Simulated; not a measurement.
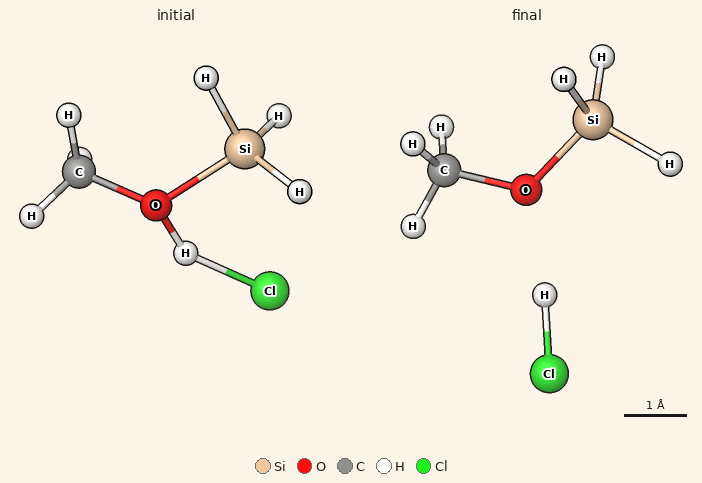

The structure of CH$_{7}$ClOSi (started from a transition state, displaced along its imaginary mode) before (left) and after (right) a relaxation, at one scale.

Style: ball-and-stick. Shown at a tilt.

The calculation used an electronic-structure code, RKS PBE0-D4/def2-TZVP. Settings: force threshold 0.005 eV/Å; at most 200 steps.

Describe what moved and what it gained.

After 26 accepted moves (28 points after the start) the energy has fallen by 15.7 kcal/mol. Largest force component: 0.86 eV/Å at the start, 0.0018 eV/Å at the end. The line search rejected the trial steps at points 7, 18 of the run, counted from 0. The Cl atom moves most after the best rigid fit: 1.89 Å. By element the largest moves are Cl 1.89 Å, H 1.09 Å, Si 0.48 Å, O 0.48 Å, C 0.29 Å. Some distances before and after: Cl–Si 2.757 → 4.309 Å, H–Si 2.110 → 3.053 Å, H–O 1.092 → 1.759 Å, Cl–H 1.643 → 1.306 Å. Bonds break: H–O (1.09 → 1.76 Å). Bond angles that change, for instance: O–Si–H 96.4° → 109.9°, H–Si–H 119.2° → 111.3°, O–Si–H 114.9° → 109.9°. The run took roughly 90 core-seconds on a shared host.
